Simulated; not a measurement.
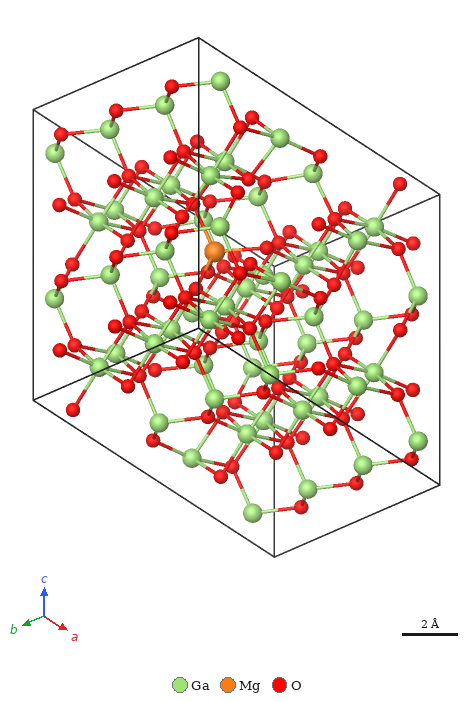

Figure 1. The structure (ball-and-stick view of the cell of the calculation, seen at an oblique angle). An atom can appear more than once, as a periodic image.

# Single-point calculation, with input and output: Ga46MgO72 (charge −1) (part 1 of 3)

- system: Ga46MgO72 (defect cell, 119 atoms in the cell, total charge −1)
- method: DFT, HSE06, PAW, plane waves (unnamed code)

### Input file
```yaml
crystal:
  lattice:
    - [12.277475, 0.000000, 0.000875]
    - [0.000000, 9.141769, 0.000000]
    - [-2.757181, 0.000000, 11.289146]
  atoms:
    - { symbol: Ga, position: [0.410595, 0.166944, 0.103118] }
    - { symbol: Ga, position: [0.409990, 0.500085, 0.101680] }
    - { symbol: Ga, position: [0.408383, 0.833252, 0.101058] }
    - { symbol: Ga, position: [0.412934, 0.836321, 0.604335] }
    - { symbol: Ga, position: [0.159824, 0.166801, 0.157519] }
    - { symbol: Ga, position: [0.163616, 0.166995, 0.654859] }
    - { symbol: Ga, position: [0.160081, 0.500555, 0.156939] }
    - { symbol: Ga, position: [0.158500, 0.500935, 0.659374] }
    - { symbol: Ga, position: [0.159824, 0.833061, 0.158332] }
    - { symbol: Ga, position: [0.157761, 0.833340, 0.657580] }
    - { symbol: Ga, position: [0.088961, 0.999988, 0.397478] }
    - { symbol: Ga, position: [0.090060, 0.999056, 0.897993] }
    - { symbol: Ga, position: [0.090156, 0.334189, 0.397542] }
    - { symbol: Ga, position: [0.088259, 0.333440, 0.897906] }
    - { symbol: Ga, position: [0.090897, 0.666654, 0.397811] }
    - { symbol: Ga, position: [0.089376, 0.667435, 0.897985] }
    - { symbol: Ga, position: [0.910069, 0.999854, 0.102362] }
    - { symbol: Ga, position: [0.910174, 0.000877, 0.602544] }
    - { symbol: Ga, position: [0.910814, 0.333431, 0.102457] }
    - { symbol: Ga, position: [0.911777, 0.332726, 0.602422] }
    - { symbol: Ga, position: [0.910236, 0.666838, 0.102819] }
    - { symbol: Ga, position: [0.907080, 0.666934, 0.602401] }
    - { symbol: Ga, position: [0.658381, 0.000634, 0.155989] }
    - { symbol: Ga, position: [0.660047, 0.000596, 0.657558] }
    - { symbol: Ga, position: [0.658749, 0.332933, 0.156117] }
    - { symbol: Ga, position: [0.663560, 0.331098, 0.657168] }
    - { symbol: Ga, position: [0.657907, 0.666719, 0.156438] }
    - { symbol: Ga, position: [0.654037, 0.667039, 0.656834] }
    - { symbol: Ga, position: [0.342375, 0.999972, 0.345340] }
    - { symbol: Ga, position: [0.339171, 0.002615, 0.837611] }
    - { symbol: Ga, position: [0.341219, 0.336177, 0.343786] }
    - { symbol: Ga, position: [0.337242, 0.333052, 0.837891] }
    - { symbol: Ga, position: [0.341866, 0.665482, 0.345741] }
    - { symbol: Ga, position: [0.339962, 0.664589, 0.840441] }
    - { symbol: Ga, position: [0.592747, 0.166496, 0.400725] }
    - { symbol: Ga, position: [0.588520, 0.167020, 0.891368] }
    - { symbol: Ga, position: [0.591336, 0.500733, 0.398788] }
    - { symbol: Ga, position: [0.590523, 0.500921, 0.895547] }
    - { symbol: Ga, position: [0.591994, 0.832735, 0.398511] }
    - { symbol: Ga, position: [0.590551, 0.832175, 0.896573] }
    - { symbol: Ga, position: [0.840995, 0.166849, 0.342527] }
    - { symbol: Ga, position: [0.842127, 0.165694, 0.844089] }
    - { symbol: Ga, position: [0.840891, 0.500196, 0.342480] }
    - { symbol: Ga, position: [0.840801, 0.501034, 0.842857] }
    - { symbol: Ga, position: [0.840862, 0.833399, 0.342483] }
    - { symbol: Ga, position: [0.840543, 0.832838, 0.842650] }
    - { symbol: Mg, position: [0.404285, 0.491866, 0.602939], spin: 0.125 }
    - { symbol: O, position: [0.329931, 0.167913, 0.440550], spin: 0.125 }
    - { symbol: O, position: [0.336224, 0.167238, 0.947589] }
    - { symbol: O, position: [0.331821, 0.500202, 0.438361], spin: 0.125 }
    - { symbol: O, position: [0.335701, 0.498308, 0.946392] }
    - { symbol: O, position: [0.336307, 0.834157, 0.446142] }
    - { symbol: O, position: [0.336916, 0.834520, 0.943454] }
    - { symbol: O, position: [0.327047, 0.167063, 0.217133] }
    - { symbol: O, position: [0.321734, 0.167218, 0.727683], spin: 0.125 }
    - { symbol: O, position: [0.326253, 0.499363, 0.215414] }
    - { symbol: O, position: [0.321070, 0.501079, 0.724701], spin: 0.125 }
    - { symbol: O, position: [0.327408, 0.834041, 0.219121] }
    - { symbol: O, position: [0.325799, 0.833319, 0.717369] }
    - { symbol: O, position: [0.002910, 0.167309, 0.370423] }
    - { symbol: O, position: [0.003100, 0.165485, 0.874140] }
    - { symbol: O, position: [0.002911, 0.500727, 0.370037] }
    - { symbol: O, position: [0.002430, 0.501070, 0.873719] }
    - { symbol: O, position: [0.002727, 0.832748, 0.370031] }
    - { symbol: O, position: [0.002189, 0.833349, 0.874284] }
    - { symbol: O, position: [0.164791, 0.999388, 0.055369] }
    - { symbol: O, position: [0.161464, 0.998349, 0.553891] }
    - { symbol: O, position: [0.163395, 0.333359, 0.054569] }
    - { symbol: O, position: [0.162040, 0.335904, 0.554257] }
    - { symbol: O, position: [0.165375, 0.667496, 0.054571] }
    - { symbol: O, position: [0.163343, 0.667004, 0.554787] }
    - { symbol: O, position: [0.835747, 0.000124, 0.444591] }
    - { symbol: O, position: [0.834273, 0.999372, 0.946294] }
    - { symbol: O, position: [0.835724, 0.333615, 0.444909] }
    - { symbol: O, position: [0.835301, 0.333502, 0.945905] }
    - { symbol: O, position: [0.833798, 0.666718, 0.444380] }
    - { symbol: O, position: [0.834180, 0.666835, 0.946608] }
    - { symbol: O, position: [0.173250, 0.001326, 0.282442] }
    - { symbol: O, position: [0.170002, 0.995807, 0.781431] }
    - { symbol: O, position: [0.171421, 0.330998, 0.280168] }
    - { symbol: O, position: [0.167457, 0.334609, 0.781431] }
    - { symbol: O, position: [0.172332, 0.668545, 0.280288] }
    - { symbol: O, position: [0.170350, 0.670184, 0.782083] }
    - { symbol: O, position: [0.825838, 0.000869, 0.217254] }
    - { symbol: O, position: [0.828303, 0.999263, 0.719576] }
    - { symbol: O, position: [0.826003, 0.332886, 0.217104] }
    - { symbol: O, position: [0.829210, 0.333398, 0.719358] }
    - { symbol: O, position: [0.825762, 0.666508, 0.217575] }
    - { symbol: O, position: [0.825617, 0.666801, 0.719095] }
    - { symbol: O, position: [0.496688, 0.999236, 0.129280] }
    - { symbol: O, position: [0.500086, 0.003113, 0.628352], spin: 0.125 }
    - { symbol: O, position: [0.497580, 0.333752, 0.130209] }
    - { symbol: O, position: [0.506068, 0.325508, 0.630290], spin: 0.125 }
    - { symbol: O, position: [0.496392, 0.667352, 0.128154] }
    - { symbol: O, position: [0.496980, 0.668338, 0.627873], spin: 0.125 }
    - { symbol: O, position: [0.505434, 0.000383, 0.376647] }
    - { symbol: O, position: [0.503800, 0.998755, 0.862819] }
    - { symbol: O, position: [0.505608, 0.332610, 0.378637] }
    - { symbol: O, position: [0.503415, 0.334846, 0.858699] }
    - { symbol: O, position: [0.505079, 0.667060, 0.370507] }
    - { symbol: O, position: [0.503799, 0.666540, 0.873193] }
    - { symbol: O, position: [0.659956, 0.166935, 0.050852] }
    - { symbol: O, position: [0.674781, 0.164797, 0.554490] }
    - { symbol: O, position: [0.663323, 0.499411, 0.053512] }
    - { symbol: O, position: [0.668951, 0.500230, 0.554689] }
    - { symbol: O, position: [0.664143, 0.833912, 0.054054] }
    - { symbol: O, position: [0.669355, 0.833616, 0.554454] }
    - { symbol: O, position: [0.672873, 0.166698, 0.281011] }
    - { symbol: O, position: [0.677446, 0.165287, 0.782257] }
    - { symbol: O, position: [0.673152, 0.499610, 0.281151] }
    - { symbol: O, position: [0.675479, 0.500527, 0.782362] }
    - { symbol: O, position: [0.673416, 0.834087, 0.280999] }
    - { symbol: O, position: [0.675014, 0.833362, 0.782791] }
    - { symbol: O, position: [0.996601, 0.166242, 0.128045] }
    - { symbol: O, position: [0.997771, 0.166274, 0.627697] }
    - { symbol: O, position: [0.997040, 0.500369, 0.128475] }
    - { symbol: O, position: [0.995057, 0.501693, 0.627634] }
    - { symbol: O, position: [0.996787, 0.833549, 0.128688] }
    - { symbol: O, position: [0.994356, 0.832574, 0.627110] }
  symmetry: { detect: false }
kpoints:
  mp_grid: { grid: [1, 1, 1], shift: [0.25, 0.25, 0.25] }
hamiltonian:
  xc: hse06
total_charge: -1
magnetization:
  spin_polarized: true
scf:
  occupations: { method: fermi_dirac, width: 0.01 }
output:
  forces: true
  eigenvalues: true
  populations: true
  charged_corrections: { epsilon: 10.2 }
  eigenstates: { kpoints: [[0.25, 0.25, 0.25]], e_range: [-6.0, 6.0], localisation: true }
```

Hardware: 1 × NVIDIA H100 80GB HBM3, 4 threads of AMD EPYC, 65 GiB of memory available, shared host.

Command:
```bash
dft run in.yaml --threads 4 --pin off --max-ram 61750MiB --runs-dir r --events-out ev --progress --plain --backend cuda --devices 0, --max-vram 37GiB
```

### What the program printed
```
Pseudopotentials: kind: paw
Functional definition: HSE06
  parameter a = 0.25
  parameter omega = 0.11/bohr
  exchange = pbe_x - a*pbe_x_sr(omega) + a*exact_x_sr(omega)
  correlation = pbe_c
Crystal: 119 atoms, lattice volume = 1267.091 Å³
Basis set: ecut = 420 eV, 24771 PW (Γ), exchange–correlation on 180×128×160 points (8 copies of the dense FFT grid, shifted against one another)
Bands: 640, of which v1, the nominal top of the filled ones, is band 521 counted from 1 (520 counted from 0)
Symmetry: 1 space group operations
k-points: 1
Non-local potential: Ga, projectors of the file, l = 0: 2, l = 1: 2, l = 2: 3, l = 3: 1
Non-local potential: Mg, projectors of the file, l = 0: 3, l = 1: 2, l = 2: 1
Non-local potential: O, projectors of the file, l = 0: 2, l = 1: 2, l = 2: 1
PAW form: soft (Blöchl's): semilocal exchange-correlation on the pseudo side does not see the compensation charge
PAW frozen core: Ga, regenerated for the run's functional, and the local potential with it (the file was generated under x = pbe(κ = 0.804, μ = 0.2195149727645171), c = pbe(β = 0.06672455060314922))
PAW frozen core: Mg, regenerated for the run's functional, and the local potential with it (the file was generated under x = pbe(κ = 0.804, μ = 0.2195149727645171), c = pbe(β = 0.06672455060314922))
PAW frozen core: O, regenerated for the run's functional, and the local potential with it (the file was generated under x = pbe(κ = 0.804, μ = 0.2195149727645171), c = pbe(β = 0.06672455060314922))
PAW one-centre angular grid: Ga, 590 points (default); XC on 64 Gauss nodes
PAW one-centre angular grid: Mg, 110 points (default); XC on 96 Gauss nodes
PAW one-centre angular grid: O, 110 points (default); XC on 96 Gauss nodes
Initial density: superposition of atomic densities (chi_scale 0.1, normalization cell, long waves kept (reshape's long-wave potential 0.33 eV rms))
Starting moments: Σ|m| = 1 μB on 8 of 119 sites
Initial wavefunctions: pseudopotential atomic-orbital guess
Functional: x = pbe(κ = 0.804, μ = 0.2195149727645171), c = pbe(β = 0.06672455060314922), warm-up for x = pbe(κ = 0.804, μ = 0.2195149727645171) + 0.25 (exact − pbe) at short range (hse, ω = 0.20786987370883472 Å⁻¹), c = pbe(β = 0.06672455060314922); HSE06 as pw.x's `hse` composes it (authors' and Libxc's form: `xc: wpbeh`)
iter 1 solved again at ethr=8.52e-3 eV; its pass at ethr=1.00e-1 eV (dr2=8.87e1 eV) is discarded
```

The HSE06 single point behind this (119 atoms in its input) took 4.3 min on one NVIDIA H100 GPU, with 4 threads of AMD EPYC 7R13. The machine was shared with other jobs. The unnamed code was a development build.
